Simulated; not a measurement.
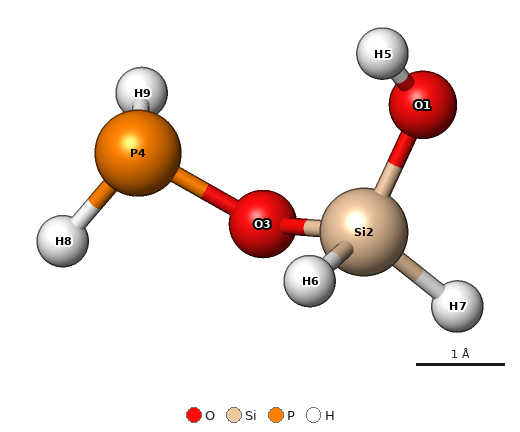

**Figure 1.** The structure as given in the input (ball-and-stick view, seen at a tilt; atoms are numbered from 1 in the order of the input). Bond lengths as drawn: H–O 0.96 Å, H–P 1.42 Å, H–Si 1.47 to 1.49 Å, O–P 1.65 Å and O–Si 1.64 to 1.65 Å.

**SiPH₅O₂: one change and its effect**

System: SiPH₅O₂.
Method of run A: RKS wB97M-V/def2-SVP.

The geometry comes from this level: PBE0-D4/def2-TZVP. Text and figures count atoms from 1; the logs count them from 0 in places.

### Input file, run A
```yaml
crystal:
  periodic: [false, false, false]
  atoms:
    - {symbol: O, position_ang: [-0.307899, 1.144280, -1.642907]}
    - {symbol: Si, position_ang: [0.817663, 0.561951, -0.606418]}
    - {symbol: O, position_ang: [0.302435, -0.778051, 0.201775]}
    - {symbol: P, position_ang: [-0.942202, -0.834855, 1.277569]}
    - {symbol: H, position_ang: [-0.998706, 1.706859, -1.290590]}
    - {symbol: H, position_ang: [1.170561, 1.605264, 0.391284]}
    - {symbol: H, position_ang: [1.964493, 0.123467, -1.421101]}
    - {symbol: H, position_ang: [-0.305873, -1.590906, 2.302551]}
    - {symbol: H, position_ang: [-1.611970, -1.984309, 0.770637]}
basis:
  gaussian: {orbitals: def2-SVP}
hamiltonian: {xc: {name: wB97M-V}}
output: {orbitals: {seedname: orbitals}}
```

Hardware: 4 CPU threads, shared host.

### Output (run A)
```
Functional definition: wB97M-V
  parameter omega = 0.3/bohr
  parameter cx = 0.15
  parameter cx01 = 1.007
  parameter cx10 = 0.259
  parameter css00 = 0.443
  parameter css04 = -1.437
  parameter css10 = -4.535
  parameter css20 = -3.390
  parameter css43 = 4.278
  parameter cos00 = 1.000
  parameter cos10 = 1.358
  parameter cos20 = 2.924
  parameter cos21 = -8.812
  parameter cos60 = -1.390
  parameter cos61 = 9.142
  parameter b = 6.0
  parameter c = 0.01
  gx(w, u) = 1 - cx + cx01*u + cx10*w
  gss(w, u) = css00 + css04*u^4 + css10*w + css20*w^2 + css43*w^4*u^3
  gos(w, u) = cos00 + cos10*w + (cos20 + cos21*u)*w^2 + (cos60 + cos61*u)*w^6
  exchange = spin_sum(e_x_unif_sr(omega)*gx(b97_w, b97_u_x)) + cx*exact_x_sr(omega) + exact_x_lr(omega)
  correlation = spin_sum(e_c_pw_mod_same_spin*gss(b97_w, b97_u_same))
      + integral(e_c_pw_mod_opposite_spin*gos(b97_w_opposite, b97_u_opposite)) + vv10(b, c)
838 factors; integrals over basis functions are off by at most 1.1e-3 eV
277 factors; integrals over basis functions are off by at most 9.4e-6 eV
mean field evaluation 1: about -21327.6200 eV, gradient 5.3e1 eV
mean field evaluation 2: about -21326.7347 eV, gradient 5.9e1 eV
mean field evaluation 4: about -21332.5689 eV, gradient 1.8e0 eV
mean field evaluation 8: about -21332.6307 eV, gradient 7.0e-2 eV
mean field evaluation 16: about -21332.6307 eV, gradient 2.8e-5 eV
mean field -21332.63073698 eV, -783.9597198076 hartree, gradient 2.8e-5 eV, S^2 0.000000; 0 other end points of the search recorded, 0 dependent functions left out
reference -21332.63077849 eV, -783.9597213329 hartree; 25, 25 occupied and 64, 64 virtual orbitals, 838 factors
Total energy: -21332.63077849 eV, -783.9597213329 hartree
```

Run B used a changed input.

### The two runs side by side

```csv
quantity,run A,run B
outcome,converged,converged
total energy (hartree),−783.959721,−784.421233
HOMO (eV),−9.44,−9.57
LUMO (eV),2.24,1.23
basis functions,89,404
wall time (shared host),6 s,22 s
```

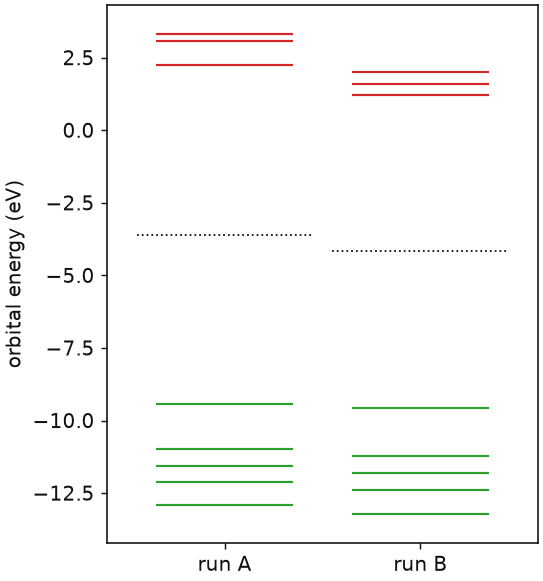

**Figure 2.** The five highest filled and three lowest empty orbital energies of the two runs; the dotted lines part filled from empty levels. The HOMO–LUMO gap is 11.68 eV in run A and 10.80 eV in run B.

Which change of the input explains these differences?

The change (lines with − go, lines with + come):
```diff
-  gaussian: {orbitals: def2-SVP}
+  gaussian: {orbitals: "def2-QZVPP.json"}
```

The total energy of run B is 289.6 kcal/mol lower, which measures the change of settings and not a stability. The HOMO goes from −9.44 to −9.57 eV. The LUMO goes from 2.24 to 1.23 eV. The basis functions go from 89 to 404.

### Output (run B)
```
Functional definition: wB97M-V
  parameter omega = 0.3/bohr
  parameter cx = 0.15
  parameter cx01 = 1.007
  parameter cx10 = 0.259
  parameter css00 = 0.443
  parameter css04 = -1.437
  parameter css10 = -4.535
  parameter css20 = -3.390
  parameter css43 = 4.278
  parameter cos00 = 1.000
  parameter cos10 = 1.358
  parameter cos20 = 2.924
  parameter cos21 = -8.812
  parameter cos60 = -1.390
  parameter cos61 = 9.142
  parameter b = 6.0
  parameter c = 0.01
  gx(w, u) = 1 - cx + cx01*u + cx10*w
  gss(w, u) = css00 + css04*u^4 + css10*w + css20*w^2 + css43*w^4*u^3
  gos(w, u) = cos00 + cos10*w + (cos20 + cos21*u)*w^2 + (cos60 + cos61*u)*w^6
  exchange = spin_sum(e_x_unif_sr(omega)*gx(b97_w, b97_u_x)) + cx*exact_x_sr(omega) + exact_x_lr(omega)
  correlation = spin_sum(e_c_pw_mod_same_spin*gss(b97_w, b97_u_same))
      + integral(e_c_pw_mod_opposite_spin*gos(b97_w_opposite, b97_u_opposite)) + vv10(b, c)
1381 factors; their error is unknown
337 factors; integrals over basis functions are off by at most 1.2e-5 eV
mean field evaluation 1: about -21338.8668 eV, gradient 6.3e1 eV
mean field evaluation 2: about -21336.4216 eV, gradient 7.5e1 eV
mean field evaluation 4: about -21345.1654 eV, gradient 2.5e0 eV
mean field evaluation 8: about -21345.1891 eV, gradient 3.4e-2 eV
mean field -21345.18909686 eV, -784.4212310209 hartree, gradient 8.4e-5 eV, S^2 0.000000; 0 other end points of the search recorded, 0 dependent functions left out
reference -21345.18915858 eV, -784.4212332889 hartree; 25, 25 occupied and 379, 379 virtual orbitals, 1381 factors
Total energy: -21345.18915858 eV, -784.4212332889 hartree
```

Hardware used for the timed runs behind this: 2 threads of Arm Neoverse V2. The machines were shared, and the program was a development build.
